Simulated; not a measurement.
# W(100) film, 4 layers, step: surface scattering, part 2 of 2

Aim: how much of the in-plane current does the surface defect in W(100) film, 4 layers, step reflect?

unnamed code; plane-wave DFT, PBE, PAW files; relaxation of the atoms about the surface defect; PAW set soft_1 (the session's first sound run).

So far: Set-up; Relaxing about the defect.

### Step 2. Relaxing about the defect (continued)

The steps of the relaxation:

| step | energy less that of the first step (eV) | largest force component (eV/Å) |
| --- | --- | --- |
| 1 | 0.0000 | 2.0458 |
| 2 | -0.4946 | 1.6151 |
| 3 | -0.7467 | 0.2304 |
| 4 | -0.7433 | 0.2028 |
| 5 | -0.7640 | 0.0929 |
| 6 | -0.7654 | 0.0074 |

Relaxation step 4 was tried and not accepted.

Forces are held to the 4 operations that the run works with; a distortion that breaks them can't arise in this run.

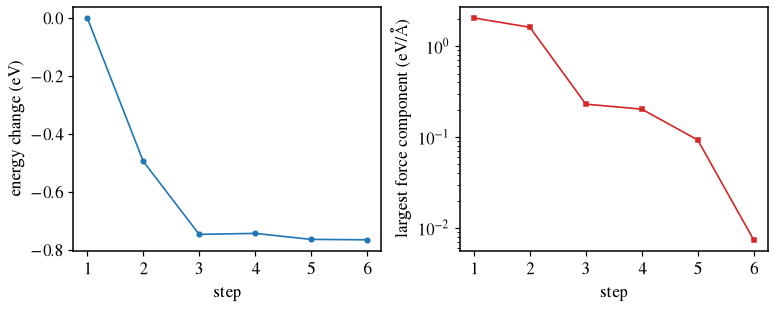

Energy and largest force along the relaxation.

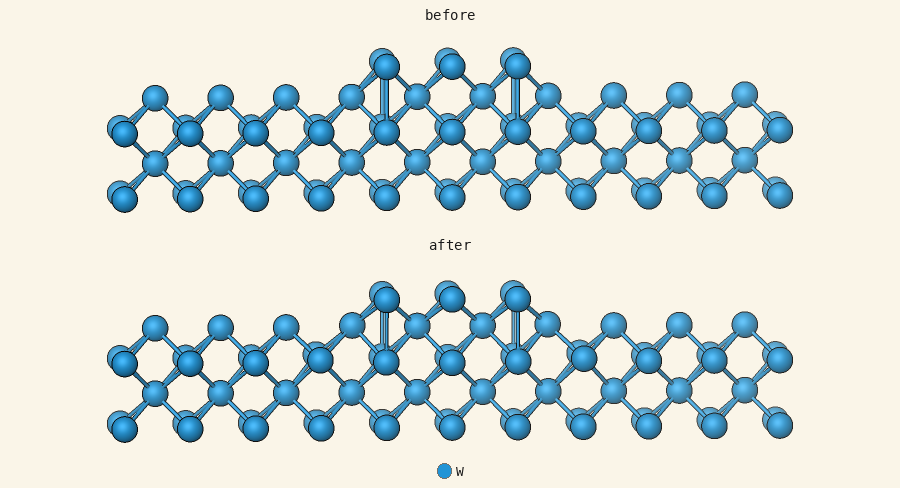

The structure before and after the relaxation, drawn at the same scale. Drawn is a stretch of 32 Å of the 38 Å that the cell measures along c, seen along the normal of the ac plane.

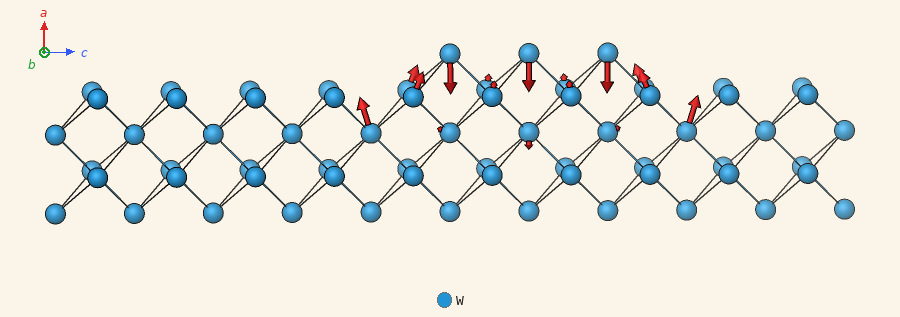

Displacements in the relaxation, exaggerated; the longest in the cell stands for 0.14 Å. Drawn is a stretch of 32 Å of the 38 Å that the cell measures along c and a slice 4 Å thick, seen along the normal of the ac plane.

The atoms that moved most (Å):

| atom | dx | dy | dz | length |
| --- | --- | --- | --- | --- |
| W49 | -0.142 | 0.000 | 0.003 | 0.142 |
| W51 | -0.142 | 0.000 | -0.003 | 0.142 |
| W50 | -0.134 | 0.000 | 0.000 | 0.134 |
| W19 | 0.125 | 0.000 | -0.039 | 0.131 |
| W35 | 0.125 | 0.000 | 0.039 | 0.131 |
| W20 | 0.078 | 0.000 | 0.030 | 0.084 |
| W32 | 0.078 | 0.000 | -0.030 | 0.084 |
| W27 | -0.040 | 0.000 | 0.000 | 0.040 |

Numbers from this step:

- free energy: -529619.4201 eV
- energy at zero smearing: -529618.3181 eV
- Fermi energy: 6.233 eV

The largest force component on a free atom ends at 0.0074 eV/Å, under the tolerance of 0.03, after 6 steps.

### Step 3. Transmission along the film

The film far from the defect is the lead. The first vector holds vacuum and takes one k-point. Energies from -0.05 to 0.05 eV in steps of 0.05 eV are too few for the program's thermal sum, so it prints no conductance; for a metal the transmission near the Fermi level serves, at a fraction of the cost.

This step: plane-wave DFT, PBE, PAW files; ballistic transport by layer matching (Landauer), zero bias; PAW set soft_1.

input.yaml reads:

```yaml
crystal:
  lattice:
    - [17.3296, 0.0, 0.0]
    - [0.0, 3.1648, 0.0]
    - [0.0, 0.0, 37.9776]
  atoms:
    - { symbol: W, position: [0.2596713138, 0.0, 0.0] }
    - { symbol: W, position: [0.3509832887, 0.5, 0.0416666667] }
    - { symbol: W, position: [0.4422952636, 0.0, 0.0] }
    - { symbol: W, position: [0.5336072385, 0.5, 0.0416666667] }
    - { symbol: W, position: [0.2596713138, 0.0, 0.0833333333] }
    - { symbol: W, position: [0.3509832887, 0.5, 0.125] }
    - { symbol: W, position: [0.4422952636, 0.0, 0.0833333333] }
    - { symbol: W, position: [0.5336072385, 0.5, 0.125] }
    - { symbol: W, position: [0.2596713138, 0.0, 0.1666666667] }
    - { symbol: W, position: [0.3509832887, 0.5, 0.2083333333] }
    - { symbol: W, position: [0.4422952636, 0.0, 0.1666666667] }
    - { symbol: W, position: [0.5336072385, 0.5, 0.2083333333] }
    - { symbol: W, position: [0.2596713138, 0.0, 0.25] }
    - { symbol: W, position: [0.3509832887, 0.5, 0.2916666667] }
    - { symbol: W, position: [0.4422952636, 0.0, 0.25] }
    - { symbol: W, position: [0.5336072385, 0.5, 0.2916666667] }
    - { symbol: W, position: [0.2596713138, 0.0, 0.3333333333] }
    - { symbol: W, position: [0.3509832887, 0.5, 0.375] }
    - { symbol: W, position: [0.4495257756, 0.0, 0.3323109227] }
    - { symbol: W, position: [0.538134198, 0.5, 0.3757923377] }
    - { symbol: W, position: [0.2596713138, 0.0, 0.4166666667] }
    - { symbol: W, position: [0.3509832887, 0.5, 0.4583333333] }
    - { symbol: W, position: [0.442731846, 0.0, 0.4161035775] }
    - { symbol: W, position: [0.5355347747, 0.5, 0.4584574389] }
    - { symbol: W, position: [0.2596713138, 0.0, 0.5] }
    - { symbol: W, position: [0.3509832887, 0.5, 0.5416666667] }
    - { symbol: W, position: [0.4399621099, 0.0, 0.5] }
    - { symbol: W, position: [0.5355347747, 0.5, 0.5415425611] }
    - { symbol: W, position: [0.2596713138, 0.0, 0.5833333333] }
    - { symbol: W, position: [0.3509832887, 0.5, 0.625] }
    - { symbol: W, position: [0.442731846, 0.0, 0.5838964225] }
    - { symbol: W, position: [0.538134198, 0.5, 0.6242076623] }
    - { symbol: W, position: [0.2596713138, 0.0, 0.6666666667] }
    - { symbol: W, position: [0.3509832887, 0.5, 0.7083333333] }
    - { symbol: W, position: [0.4495257756, 0.0, 0.6676890773] }
    - { symbol: W, position: [0.5336072385, 0.5, 0.7083333333] }
    - { symbol: W, position: [0.2596713138, 0.0, 0.75] }
    - { symbol: W, position: [0.3509832887, 0.5, 0.7916666667] }
    - { symbol: W, position: [0.4422952636, 0.0, 0.75] }
    - { symbol: W, position: [0.5336072385, 0.5, 0.7916666667] }
    - { symbol: W, position: [0.2596713138, 0.0, 0.8333333333] }
    - { symbol: W, position: [0.3509832887, 0.5, 0.875] }
    - { symbol: W, position: [0.4422952636, 0.0, 0.8333333333] }
    - { symbol: W, position: [0.5336072385, 0.5, 0.875] }
    - { symbol: W, position: [0.2596713138, 0.0, 0.9166666667] }
    - { symbol: W, position: [0.3509832887, 0.5, 0.9583333333] }
    - { symbol: W, position: [0.4422952636, 0.0, 0.9166666667] }
    - { symbol: W, position: [0.5336072385, 0.5, 0.9583333333] }
    - { symbol: W, position: [0.6167180969, 0.0, 0.4167349844] }
    - { symbol: W, position: [0.6171770133, 0.0, 0.5] }
    - { symbol: W, position: [0.6167180969, 0.0, 0.5832650156] }
kpoints:
  mp_grid: { grid: [1, 10, 1] }
hamiltonian:
  xc: pbe
  pseudopotentials: { kind: paw, paw: { folder: soft_1 } }
scf:
  occupations: { method: fermi_dirac, width: 0.1 }
output:
  transmission: { leads: [[0, 4]], kmesh: [1, 20], e_range: [-0.05, 0.05], de: 0.05 }
  write_potential: true
  write_density: true
  volumetric_format: npy
  elf: true
```

Run with:

```sh
> dft run input.yaml --threads 8 --pin off --max-ram 15360MiB --backend cpu --events-out ev --progress --plain --runs-dir out
```

Numbers of over 12 decimals in the logs are rounded to 6 here.

Log:

```text
[...]
Crystal: 51 atoms, lattice volume = 2082.871 Å³
Basis set: ecut = 420 eV, 40777 PW (Γ)
Bands: 429, of which v1, the nominal top of the filled ones, is band 357 counted from 1 (356 counted from 0)
Symmetry: 4 space group operations
[...]
k-points: 6 of 10
[...]
SCF iter   1: F=—  HF=-529660.664747 eV  |F-HF|=—  |Δ(HF+E_count)|=         —  Δρ=5.11e-2  dr2=3.51e2  ethr=3.10e-3  ⟨swp⟩=9.5  Hψ=12210  notcnv=0
[...]
SCF iter  12: F=-529619.490543 eV  HF=-529619.490543 eV  |F-HF|=3.96e-9  |Δ(HF+E_count)|=   8.63e-8  Δρ=8.47e-7  dr2=3.66e-8  ethr=1.40e-11  ⟨swp⟩=17.7  Hψ=9215  notcnv=0
SCF 1 converged in 12 iterations: F = -529619.490543 eV  dr2 = 3.66e-8
[...]
transmission: 65 of 638 steps passed
transmission: 140 of 638 steps passed
[...]
transmission: 638 of 638 steps passed
WARN: The output density's exchange-correlation potential varies sharply where the density is thin. Do not read a vacuum level from v_tot or v_xc, or from such a field of the output density. On a cell that repeats whose density bears no net charge and no dipole along the vacuum's axis use v_es (v_loc + v_h of the components); under efield.dipole_correction with no amplitude use v_es + v_field, which holds any externa [...]
SCF converged after 12 iterations
Free energy (F): -529619.490543 eV
[...]
Internal energy: -529617.353947 eV  (E = F + TS)
E sigma→0 (E₀):  -529618.422245 eV
Entropy (-TS):   -2.136597 eV (-41.894 meV/atom)
Fermi energy:    6.231596 eV
[...]
--- Band table (eV; the first three rows and the last of 6) ---
  k-point 0: bands = [... 353 lower, 6.0146, 6.0818, 6.0831, 6.0871, 6.1091, 6.2151, 6.2208, 6.2242, ... 68 higher]
  k-point 1: bands = [... 353 lower, 5.9882, 6.0089, 6.0179, 6.0432, 6.0581, 6.0711, 6.0752, 6.1069, ... 68 higher]
  k-point 2: bands = [... 353 lower, 6.0608, 6.0821, 6.0877, 6.1033, 6.1132, 6.1434, 6.1682, 6.1922, ... 68 higher]
  k-point 5: bands = [... 353 lower, 6.5336, 6.5509, 6.5694, 6.6118, 6.6134, 6.6771, 6.7846, 6.8086, ... 68 higher]
--- Transmission ---
  basis      : 483 plane waves across, 58 finite elements along
  points     : 11, standing for a mesh of 1 x 20
  energies   : 3 from -0.050000 to 0.050000 eV about the Fermi level, 0.050000 eV apart; the leads are filled to 0.000000 eV, and channels, transmission and decay are at 0.000000 eV
  crystal 0  : W4, at the sites [0, 4], period 3.1648 Å, over 23.74 Å; its Hamiltonian steps by up to 3.2 meV
    offset         : up to 0.0000 Å between an atom of the period and one for which it stands
    channels       : 4.400000e0 a spin
    conductance    : none, the energies end too early or step too widely for 300 K: set another output.transmission.e_range or a lower de, or, where they end at an eighth of basis.ecutwfc, a higher one
  junction   : crystal 0 to crystal 0, 0.09 to 34.91 Å
    transmission   : 1.443226e0 a spin
[...]
```

Wall time 8.6 min (8 threads of Intel Xeon at 2.70GHz, shared host); peak memory 11 GiB.

This step gave:

* free energy: -529619.4905 eV
* energy at zero smearing: -529618.4222 eV
* Fermi energy: 6.232 eV
* cell area: 54.84 Å²
* transmission per spin nearest the Fermi level: 1.443
* open channels per spin nearest the Fermi level: 4.4
* step of the lead's potential: 3.2 meV

Per spin. The transmission, zone mean by energy, zero at the Fermi level:

| energy (eV) | transmission, zone mean |
| --- | --- |
| -0.0500 | 1.54 |
| 0.0000 | 1.44 |
| 0.0500 | 1.56 |

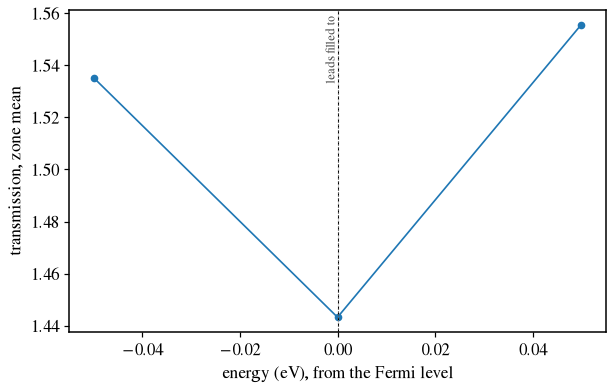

Transmission, zone mean, plotted against energy.

Per spin. Table of open channels, zone mean, lead by energy, zero at the Fermi level:

| energy (eV) | open channels, zone mean, lead |
| --- | --- |
| -0.0500 | 4.3 |
| 0.0000 | 4.4 |
| 0.0500 | 4.1 |

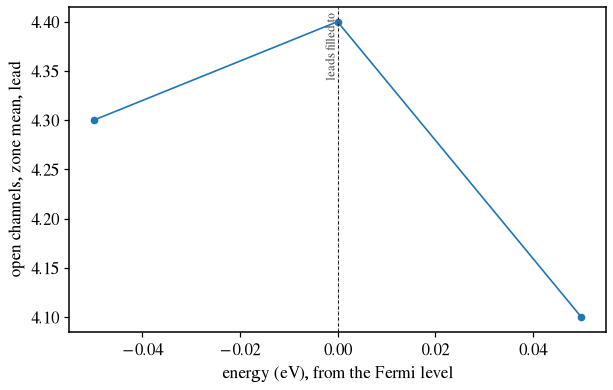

Open channels, zone mean, lead against energy.

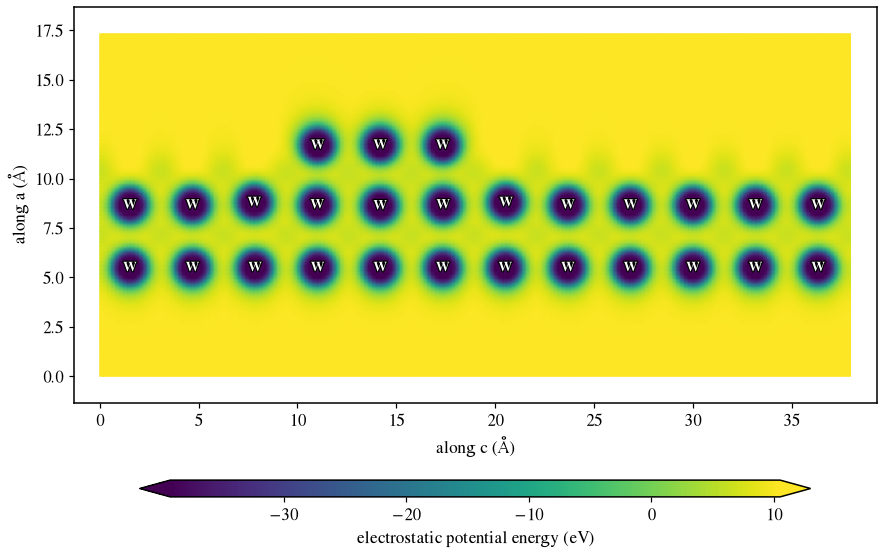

Electrostatic potential energy in the ca plane at fractional y = 0.000, with atoms of W within 0.2 Å of it. With pseudopotentials it is smooth inside the atoms' cores, unlike the true potential. The map starts off the cell's origin, so that atoms lie inside it.

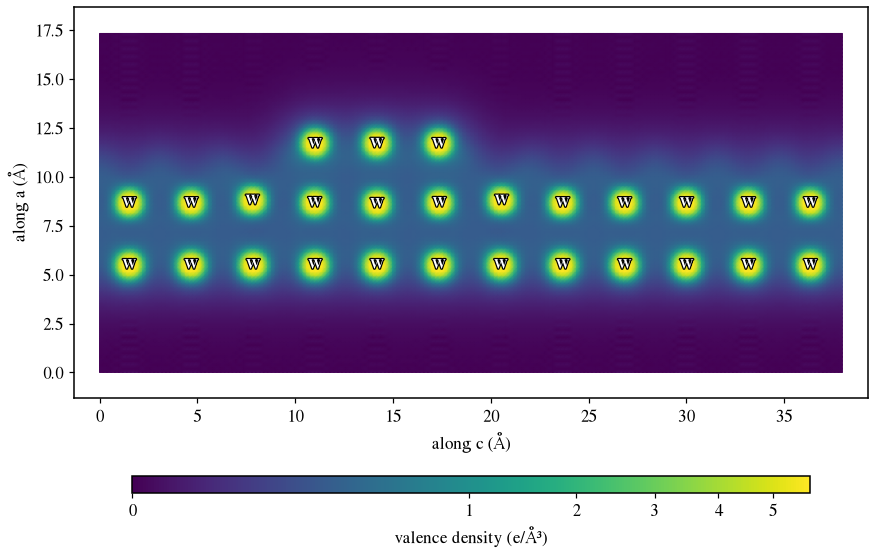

Valence density in the ca plane at fractional y = 0.000, with atoms of W within 0.2 Å of it. It is the smooth field of the valence electrons, not physical close to the nuclei. The map starts off the cell's origin, so that atoms lie inside it. The colour scale is stretched toward low values.

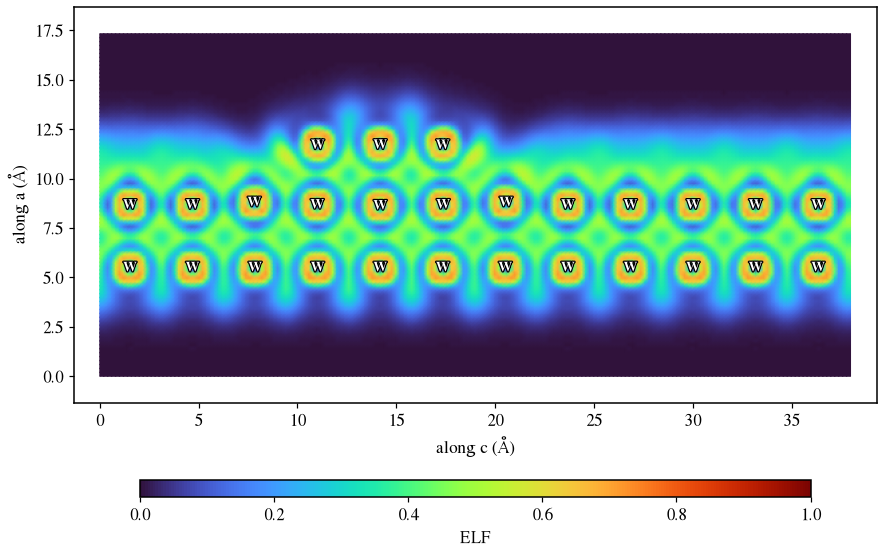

ELF in the ca plane at fractional y = 0.000, with atoms of W within 0.2 Å of it. It is the smooth field of the valence electrons, not physical close to the nuclei. The map starts off the cell's origin, so that atoms lie inside it.

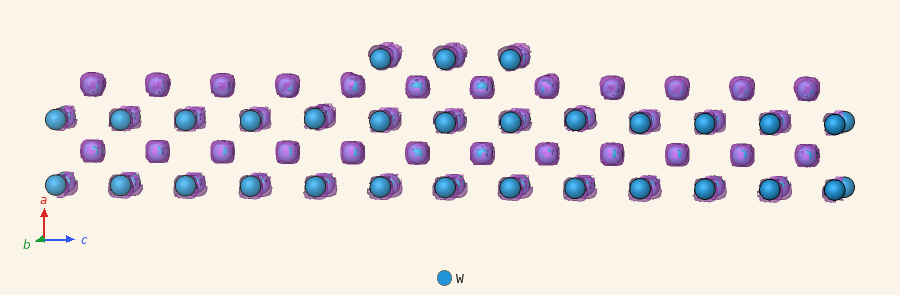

Surface of ELF = 0.66.

Over the solved energies the transmission per spin lies between 1.44 and 1.56, out of 4.27 channels of the lead on average (up to 4.4).

### Step 4. Share that passes

This step: plane-wave DFT, PBE, PAW files; ballistic transport by layer matching (Landauer), zero bias; share of the film's channels that pass the defect (the area holds the vacuum); PAW set soft_1.

This step gave:

* T over the leads' mean channel count: 0.3542

Averaged over the energies near the Fermi level, 35.4 % of the channels pass.

### Step 5. Outcome

| Quantity | Value |
| --- | --- |
| share of the film's channels that pass | 0.354 |

What this shows: 35 % of the film's channels pass the defect. The film is 4 layers thick, so the defect disturbs a good part of its section. It runs straight across the current without end, so the wavevector along it is kept. Only atoms near the defect are relaxed, while the rest of the face keeps bulk spacings, so part of the reflection may come from that relaxed patch. Spin-orbit coupling is left out, which matters for W.

[Logs are printed without paths, hosts, clocks, repeated set-up lines and the standing remarks that a program may print on its own settings, such as how far it seeks lower states.]

[Hosts, paths, dates, database ids (printed as entryN), source tags and the programs' standing remarks are cut or masked in the printed files.]
